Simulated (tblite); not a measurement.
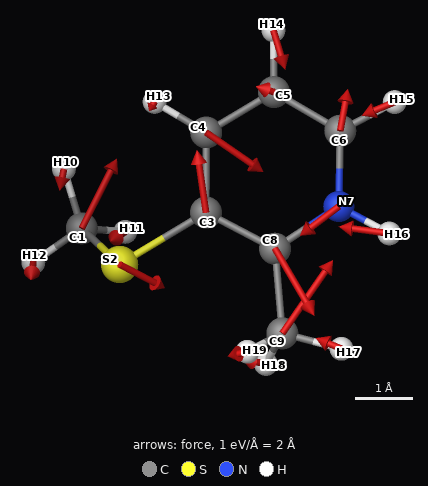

Starting geometry of C7H10NS (charge +1) with the computed forces as red arrows. Style: ball-and-stick. Shown at a tilt.

Theory: GFN2-xTB geometry optimisation, gas phase in tblite. 

### What follows when this structure is relaxed?

It isn't relaxed: the largest force vector, on C9, is 0.79 eV/Å. The final displacements have little in common with the starting forces (cosine between the two patterns 0.19). H11 moves most after the best rigid fit: 0.88 Å. By element the largest moves are H 0.88 Å, S 0.83 Å, C 0.47 Å, N 0.19 Å. Near-neighbour distances that change, for instance: S2–C3 1.777 → 1.739 Å, C8–C9 1.506 → 1.478 Å, C1–S2 1.828 → 1.809 Å, N7–C8 1.353 → 1.334 Å. Among the angles between lasting bonds that change: S2–C3–C8 121.4° → 116.5°, S2–C3–C4 120.5° → 125.3°, S2–C1–H12 109.0° → 105.0°. Among other motions, torsion angles change about S2–C3 by about 50°. The energy falls by 27.6 kJ/mol in 100 geometry steps.

Timing: the GFN2-xTB geometry optimisation behind this (19 atoms in its input) took 0.59 s on one thread of Arm Neoverse V2, with a peak memory of 0.18 GiB. The host was shared, so the time is rough.
